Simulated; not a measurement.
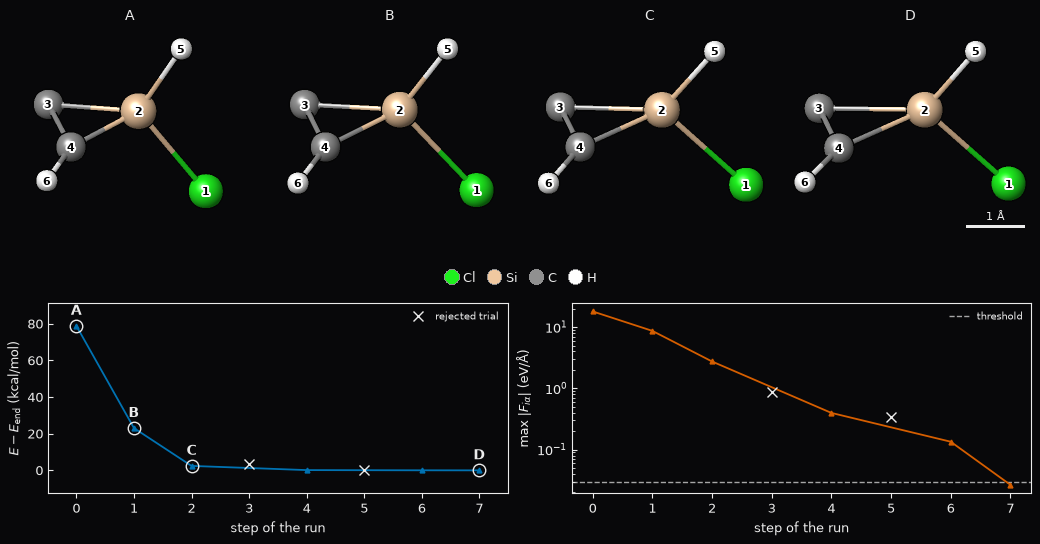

Frames of a relaxation of C$_{2}$H$_{2}$ClSi (charge −1), marked on the history of the run. Style: ball-and-stick. Shown at a tilt.



Theory: RKS PBE-D4/def2-SVPD.

Input
```yaml
crystal:
  periodic: [false, false, false]
  atoms:
    - {symbol: Cl, position_ang: [-1.159393, -0.977692, -1.590411]}
    - {symbol: Si, position_ang: [0.066503, 0.250293, -0.487814]}
    - {symbol: C, position_ang: [-0.718456, 1.017671, 0.816940]}
    - {symbol: C, position_ang: [0.110738, -0.190145, 0.892930]}
    - {symbol: H, position_ang: [1.294614, 0.748630, -1.209589]}
    - {symbol: H, position_ang: [0.405995, -0.848757, 1.577945]}
basis:
  gaussian: {orbitals: def2-SVPD}
total_charge: -1
hamiltonian: {xc: pbe, dispersion: d4}
relax: {f_tol: 0.03, max_steps: 250}
```

Launched with:
```bash
dft run in.yaml --threads 2 --pin off --events-out ev --progress --plain --max-ram 4352MiB
```

Describe the path.

The atom that moves furthest after the best rigid fit is Cl1 (0.43 Å). Largest moves by element: Cl 0.43 Å, H 0.40 Å, C 0.22 Å, Si 0.12 Å. Near-neighbour distances that change, for instance: Si2–C4 1.450 → 1.780 Å, Si2–C3 1.705 → 1.902 Å, Cl1–Si2 2.056 → 2.189 Å, C4–H6 0.995 → 1.110 Å. Bond angles that change, for instance: Cl1–Si2–H5 115.2° → 101.4°, C3–Si2–C4 54.7° → 43.9°, Cl1–Si2–C4 110.3° → 121.0°. The energy falls by 78.9 kcal/mol in 5 accepted moves (7 points after the start). Largest force component: 18 eV/Å at the start, 0.027 eV/Å at the end. The line search rejected the trial steps at points 3, 5 of the run, counted from 0. From step 0 to 1: Cl1 moves most (0.20 Å), energy −55.8 kcal/mol. From step 1 to 2: Cl1 moves most (0.19 Å), energy −20.6 kcal/mol. From step 2 to 7: H6 moves most (0.07 Å), energy −2.43 kcal/mol.

Run time: a run of the calculation behind this (6 atoms in its input) took 22 s of wall time on 2 threads of Intel Xeon Platinum 8175M. The host was shared, so the time is rough. The program was a development build.
